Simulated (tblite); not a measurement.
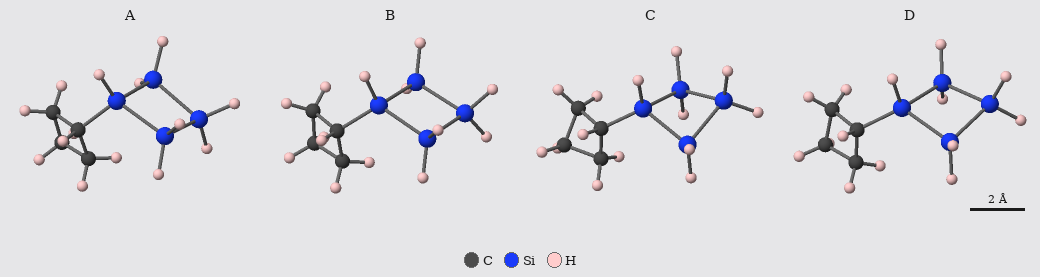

4 geometries from one relaxation of C$_{4}$H$_{14}$Si$_{4}$, in shuffled order. The picture is a ball-and-stick view, seen from a free direction.

All numbers below come from tblite 0.8.0, GFN2-xTB geometry optimisation, gas phase. 

Question: Put them in the order of the run, from the start to the converged end.

Answer: C, D, B, A. They are steps 0, 44, 74, 140, at +35.0 kcal/mol, +3.07 kcal/mol, +0.95 kcal/mol relative to the last. The largest move after the best rigid fit is that of an H atom, 2.12 Å. By element the largest moves are H 2.12 Å, Si 0.99 Å, C 0.80 Å. Among the contacts that change: Si–Si 3.042 → 3.347 Å, Si–Si 3.021 → 3.323 Å, Si–Si 2.230 → 2.368 Å, Si–Si 2.245 → 2.356 Å. Bond angles that change, for instance: H–Si–H 114.8° → 103.1°, Si–Si–H 109.1° → 119.9°, H–Si–H 113.1° → 102.7°. Among other motions, torsion angles change about Si–Si by about 45°, Si–Si by about 45°, Si–Si by about 40°. After 140 geometry steps the energy has fallen by 35.0 kcal/mol.

Time and hardware: the GFN2-xTB geometry optimisation behind this (22 atoms in its input) took 1.7 s (wall time) on one thread of Intel Xeon 6975P-C, with a peak memory of 0.18 GiB. The host was shared with other jobs.
